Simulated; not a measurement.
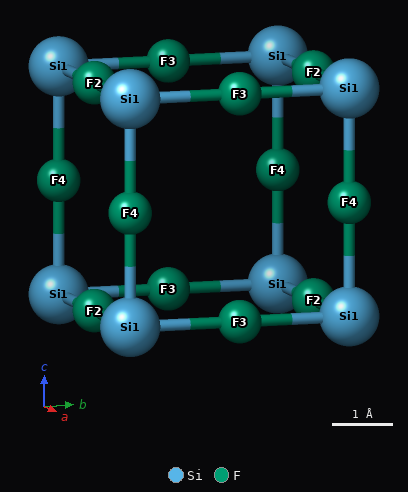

Figure 1. The structure as given in the input (ball-and-stick view of the cell of the calculation, seen slightly off an axis; atoms are numbered from 1 in the order of the input).

# Single-point calculation of SiF3

SiF3 (Pm-3m, 4 atoms in the cell), computed with DFT PBE, scalar-relativistic, plane waves, PAW, no spin polarisation.

The structure was made by swapping elements on the sites of another compound; it need not be a known phase. It belongs to a series of runs on one base structure; here: ReO3 type (Pm-3m, No. 221). Figures and captions count atoms from 1; the log counts them from 0 in places.

## Input
```yaml
crystal:
  lattice:
    - [3.8934267921, 0.0, 0.0]
    - [0.0, 3.8934267921, 0.0]
    - [0.0, 0.0, 3.8934267921]
  atoms:
    - { symbol: Si, position: [0.0, 0.0, 0.0] }
    - { symbol: F, position: [0.5, 0.0, 0.0] }
    - { symbol: F, position: [0.0, 0.5, 0.0] }
    - { symbol: F, position: [0.0, 0.0, 0.5] }
basis:
  ecutwfc: 420
kpoints:
  mp_grid: { grid: [6, 6, 6] }
hamiltonian:
  xc: pbe
scf:
  occupations: { method: gaussian, width: 0.1 }
  lower_state_search: "off"
output:
  forces: true
  stress: true
  eigenvalues: true
```

Launch command:
```bash
dft run input.yaml --threads 1 --pin off --max-ram 2560MiB --backend cpu --events-out ev --progress --plain --runs-dir out
```

## The program's output
```
Engine: dft, x86_64-unknown-linux-gnu
Pseudopotentials: kind: paw
Pseudopotential: Si, paw, valence charge 4, recommended cutoff 420 eV (normal), Si.paw
Pseudopotential: F, paw, valence charge 7, recommended cutoff 420 eV (normal), F.paw
Functional definition: PBE
  parameter kappa = 0.804
  parameter beta = 0.06672455060314922
  exchange = pbe_x(kappa = kappa, mu = beta*pi^2/3)
  correlation = pbe_c(beta = beta)
Crystal: 4 atoms, lattice volume = 59.020 Å³
Basis set: ecut = 420 eV, 1189 PW (Γ), exchange–correlation on 54×54×54 points (8 copies of the dense FFT grid, shifted against one another)
Bands: 17, of which v1, the nominal top of the filled ones, is band 13 counted from 1 (12 counted from 0)
Symmetry: 48 space group operations
Space group: Pm-3m (ITA 221), of the structure as read, at distance tolerance 3.9e-5 Å
k-points: 20 of 216
Non-local potential: Si, projectors of the file, l = 0: 2, l = 1: 2, l = 2: 2
Non-local potential: F, projectors of the file, l = 0: 2, l = 1: 2, l = 2: 1
PAW form: soft (Blöchl's): semilocal exchange-correlation on the pseudo side does not see the compensation charge
PAW one-centre angular grid: Si, 110 points (default); XC on 64 Gauss nodes
PAW one-centre angular grid: F, 110 points (default); XC on 64 Gauss nodes
Initial density: superposition of atomic densities (neutral atoms: chi_scale 0, normalization atom), corrected by the library's trained network
Initial wavefunctions: pseudopotential atomic-orbital guess
Functional: x = pbe(κ = 0.804, μ = 0.2195149727645171), c = pbe(β = 0.06672455060314922)
SCF iter   1: F=—  HF=-3061.690325 eV  |F-HF|=—  |Δ(HF+E_count)|=         —  Δρ=2.09e-3  dr2=1.50e-3  ethr=1.77e-3  ⟨swp⟩=6.0  Hψ=1922  notcnv=0
preconditioner: auto → LDOS  [metal: Δε(μ)=0.095 eV  Ē_g=17.027 eV  σ=0.100 eV  W_gap=0.50  n_scr=18 (ndim 8)  ℏωp=24.2 eV  f_vac=0.237  D(μ)=1.03/eV (n_scr^D=6)  β→1.0]
SCF iter   2: F=—  HF=-3061.690968 eV  |F-HF|=—  |Δ(HF+E_count)|=   6.43e-4  Δρ=9.54e-4  dr2=3.09e-4  ethr=5.98e-6  ⟨swp⟩=2.0  Hψ=789  notcnv=0  defer=6
SCF iter   3: F=—  HF=-3061.690900 eV  |F-HF|=—  |Δ(HF+E_count)|=   6.86e-5  Δρ=2.78e-4  dr2=2.72e-5  ethr=1.23e-6  ⟨swp⟩=2.5  Hψ=599  notcnv=0  defer=6
SCF iter   4: F=—  HF=-3061.690773 eV  |F-HF|=—  |Δ(HF+E_count)|=   1.27e-4  Δρ=1.01e-4  dr2=5.20e-6  ethr=1.09e-7  ⟨swp⟩=2.0  Hψ=523  notcnv=0  defer=6
SCF iter   5: F=—  HF=-3061.690772 eV  |F-HF|=—  |Δ(HF+E_count)|=   1.02e-6  Δρ=3.45e-5  dr2=5.57e-7  ethr=2.08e-8  ⟨swp⟩=2.5  Hψ=467  notcnv=0  defer=6
SCF iter   6: F=-3061.690771 eV  HF=-3061.690771 eV  |F-HF|=8.38e-9  |Δ(HF+E_count)|=   8.93e-8  Δρ=5.31e-6  dr2=1.19e-8  ethr=4.00e-10  ⟨swp⟩=7.0  Hψ=1592  notcnv=0
SCF 1 converged in 6 iterations: F = -3061.690771 eV  dr2 = 1.19e-8
  greatest PAW one-centre occupation: 0.932 electrons in one spin orbital (limit 2), on the F atom at site 1 (counted from 0), in its partial waves of l = 0
```

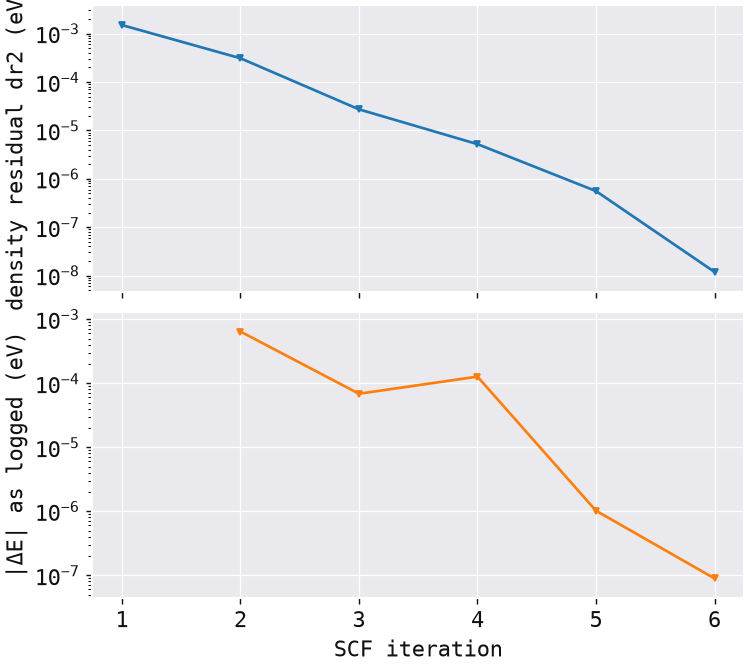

Figure 2. Convergence of the self-consistent field: density residual dr2 and size of the energy change against the SCF iteration. The residual falls at every step.

```
SCF converged after 6 iterations
Free energy (F): -3061.690771 eV
Harris-Foulkes:  -3061.690771 eV  (|F-HF|=8.38e-9)
Internal energy: -3061.685604 eV  (E = F + TS)
E sigma→0 (E₀):  -3061.688187 eV
Entropy (-TS):   -0.005168 eV (-1.292 meV/atom)
Fermi energy:    3.959066 eV
--- Per-component energies (eV) ---
  E_band       = -187.187809
  E_kinetic    = 656.821238
  E_local      = -2172.108760  (includes V_loc(G=0)·N_el)
  E_nonlocal   = 243.170421
  E_hartree    = 817.673852
  E_xc         = -293.094186
  E_vxc        = -351.608220  (∫ρ·V_xc dr)
  E_paw        = -1112.421518  (= ΣΔE_a)
  E_vpaw       = -198.812403  (= ΣTr[D̂ρ^β])
  E_aug_tail   = 0.006083  (compensation charges beyond the density's cutoff)
  E_ewald      = -1201.732734
  E_smearing   = -0.005168  (= −TS)
  E_closure    = -0.000000  (closes the sum)
  Σ components = -3061.690771   (vs F -3061.690771, Δ=0.00e0)
--- Forces (eV/Å), atoms counted from 1 ---
  atom   1  Si    -0.00000000    -0.00000000    -0.00000000
  atom   2  F      0.00000000    -0.00000000     0.00000000
  atom   3  F      0.00000000     0.00000000    -0.00000000
  atom   4  F      0.00000000     0.00000000     0.00000000
  max |Σ_I F_I| component: 2.96e-29 eV/Å
--- Stress (GPa, compression-positive) ---
       -4.113485      -0.000000       0.000000
        0.000000      -4.113485       0.000000
        0.000000      -0.000000      -4.113485
  P = ⅓ Tr σ = -4.1135 GPa (-41.135 kbar)
--- Band table (eV; the first three rows and the last of 20) ---
  k-point 0: bands = ["-22.2678", "-21.1808", "-21.1808", "-5.7378", "-5.7378", "-5.7378", "-1.9374", "-1.9374", "-1.9374", "-1.8832", "-1.8832", "-1.8832", "0.2455", "8.6216", "12.3113", "12.3113", "12.3113"]
  k-point 1: bands = ["-22.2060", "-21.2414", "-21.1791", "-5.8497", "-5.6855", "-5.6855", "-2.3164", "-2.0084", "-2.0084", "-1.9156", "-1.9034", "-1.9034", "1.0330", "8.8820", "11.4798", "12.1393", "12.1393"]
  k-point 2: bands = ["-22.0488", "-21.3963", "-21.1759", "-6.0614", "-5.5742", "-5.5742", "-2.7742", "-2.1984", "-2.1984", "-1.9819", "-1.9023", "-1.9023", "2.4842", "8.8912", "10.8100", "11.8839", "11.8839"]
  k-point 19: bands = ["-21.4920", "-21.4920", "-21.4920", "-9.0168", "-3.6016", "-3.6016", "-3.4197", "-3.4197", "-3.4197", "-1.2531", "-1.2531", "-1.2531", "7.3355", "7.3355", "7.3355", "7.6228", "11.3141"]
```

## Results in brief

| quantity | value |
| --- | --- |
| outcome | converged |
| space group (tolerance 0.01 Å) | Pm-3m (221) |
| electrons treated | 25 |
| free energy | −3061.6908 eV |
| Fermi energy | 3.959 eV |
| gap on the k-point mesh | none (metallic) |
| pressure | −4.11 GPa |
| largest force (length of the vector) | under 0.001 eV/Å |
| hardware | 1 thread of Intel Xeon @ 2.50GHz (Skylake/Cascade Lake), 192 GiB of memory available, shared host |
| wall time | 2.6 s |
| peak memory | 0.35 GiB |

## Notes

The cell holds an odd number of electrons but the run has no spin polarisation, so it comes out as a metal.
